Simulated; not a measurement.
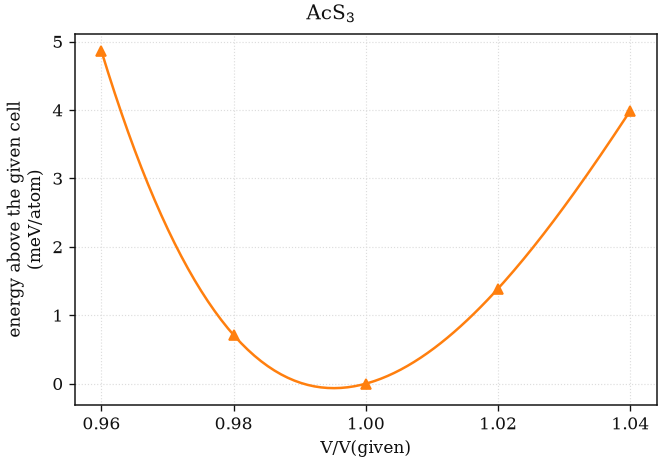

Method: plane-wave density functional theory, PAW datasets, Gaussian smearing 0.05 eV: equation of state, the given cell scaled in volume with shape and atoms relaxed at each volume (as far as symmetry leaves them free). Level: PBEsol, no spin polarisation.

PAW set soft_2; wave cutoff 600 eV; k mesh 6×6×6; symmetry use detected.

The given structure:
```cif
data_structure
_symmetry_space_group_name_H-M 'P 1'
_symmetry_Int_Tables_number 1
_cell_length_a 5.6517
_cell_length_b 5.6517
_cell_length_c 5.6517
_cell_angle_alpha 90.000
_cell_angle_beta 90.000
_cell_angle_gamma 90.000
_cell_volume 180.53
loop_
_atom_site_label
_atom_site_type_symbol
_atom_site_fract_x
_atom_site_fract_y
_atom_site_fract_z
_atom_site_occupancy
Ac1 Ac 0.00000 0.00000 0.00000 1
S1 S 0.50000 0.00000 0.00000 1
S2 S 0.00000 0.00000 0.50000 1
S3 S 0.00000 0.50000 0.00000 1
```

Figure. Energy above the given cell against V/V(given) for AcS₃, space group Pm-3m (No. 221) (cell built by us, not taken from a database).

V(given) is 45.13 Å³/atom.

The energy above the given cell is 4.86 meV/atom at V/V(given) 0.96 and 3.99 meV/atom at 1.04; the lowest computed point is at V/V(given) 1.00 (0.00 meV/atom). The solid is metallic at every point.

Caveats: no fit given, since scatter or the place of the minimum failed its tests; the potential is rough where the density is thin (voids or gaps).

Input of one of the runs behind the figure:
```
crystal:
  lattice:
    - [5.6517340431, 0.0, 0.0]
    - [0.0, 5.6517340431, 0.0]
    - [0.0, 0.0, 5.6517340431]
  atoms:
    - { symbol: Ac, position: [0.0, 0.0, 0.0] }
    - { symbol: S, position: [0.5, 0.0, 0.0] }
    - { symbol: S, position: [0.0, 0.0, 0.5] }
    - { symbol: S, position: [0.0, 0.5, 0.0] }
basis:
  ecutwfc: 600
  ecutrho_ratio: 5
kpoints:
  mp_grid: { grid: [6, 6, 6] }
  band_path:
    path:
      - [[0.0, 0.0, 0.0], [0.0, 0.5, 0.0], [0.5, 0.5, 0.0], [0.0, 0.0, 0.0], [0.5, 0.5, 0.5], [0.0, 0.5, 0.0]]
      - [[0.5, 0.5, 0.5], [0.5, 0.5, 0.0]]
    npoints: 14
hamiltonian:
  xc: pbesol
scf:
  occupations: { method: gaussian, width: 0.05 }
  n_extra_bands: 14
output:
  forces: true
  stress: true
  eigenvalues: true
  populations: true
  hubbard: { sites: [{ species: Ac, l: f }] }
  dos: { projected: true, de: 0.02, nscf_kmesh: { grid: [9, 9, 9] } }
  bader: false
  write_density: true
  write_potential: true
  elf: true
  volumetric_format: npy
```

Run as:
```bash
dft run input.yaml --threads 4 --pin off --max-ram 4096MiB --backend cpu --events-out ev --progress --plain --runs-dir out
```

Timing: 5 of the runs behind this (PBEsol single point; inputs of 4 atoms) took 3 to 12 s of wall time each (median 3.5 s), on 4 threads of Arm Neoverse V2. The hosts were shared, so the times are rough. The program was a development build.
